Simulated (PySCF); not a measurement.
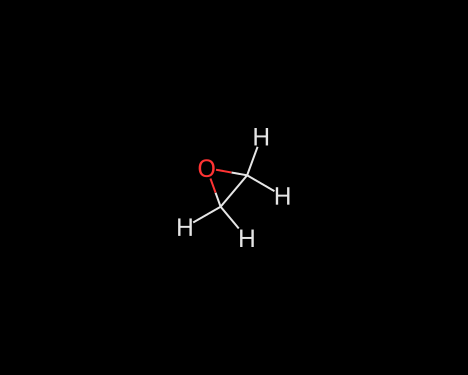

Computed geometry: GFN2-xTB optimisation. No frequency run is at hand to confirm it as a minimum. Method: PBE0/def2-SVPD, gas phase (PySCF 2.14.0). Excitations: vertical, linear response.

Computed properties:

The species is C₂H₄O (`C1CO1`).
- dipole moment: 1.81 D
- HOMO energy (Kohn–Sham orbital): −8.02 eV
- LUMO energy (Kohn–Sham orbital): 0.99 eV
- HOMO–LUMO gap: 9.01 eV
- mean static polarisability: 27.4 bohr³
- lowest vertical singlet excitation: 7.73 eV
- its oscillator strength: 0.034
- brightest of the 6 lowest singlets: 8.80 eV
- its oscillator strength: 0.04

Cost: the TDDFT PBE0/def2-SVPD run behind this (7 atoms in its input) needed 9 s of wall time on one thread of AMD EPYC, with a peak memory of 0.4 GiB. The host was shared with other jobs.
